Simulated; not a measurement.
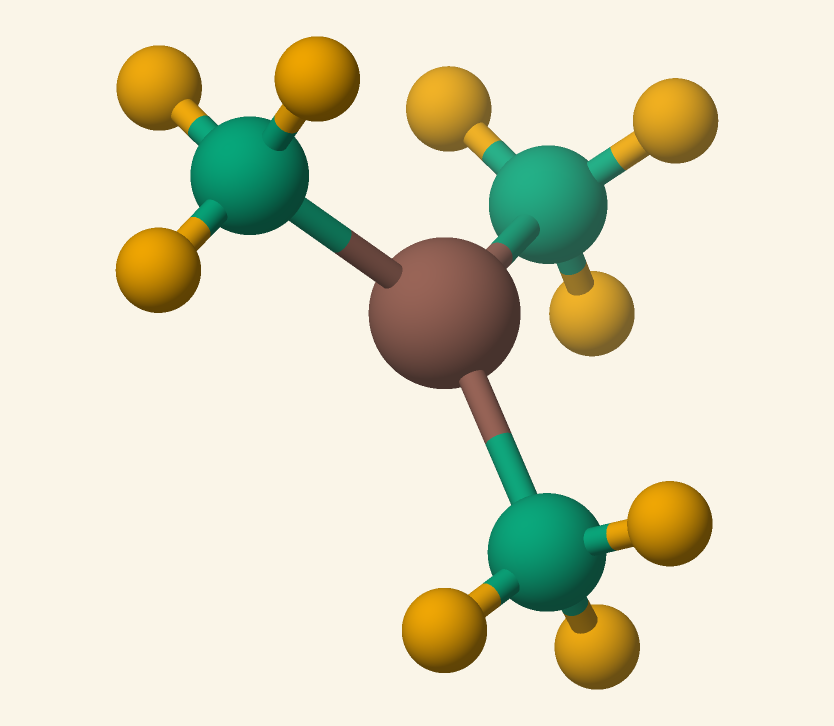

A ball-and-stick model of a molecule. Colours: carbon teal, aluminium brown, hydrogen orange.

The geometry was computed by an optimisation with PBE0-D4/def2-TZVP. No frequency run is at hand to confirm it as a minimum.

Count the atoms of each element.

Answer. C₃H₉Al, 13 atoms: 3 carbon, 9 hydrogen and 1 aluminium.

Count the bonded pairs by element.

Answer. 9 C–H, 3 C–Al. Sticks follow a distance rule.

Time and hardware: the PBE0-D4/def2-TZVP relaxation behind this needed 3.2 s on one NVIDIA H100 GPU, with 11 threads of AMD EPYC 7R13. Shared host; development build.
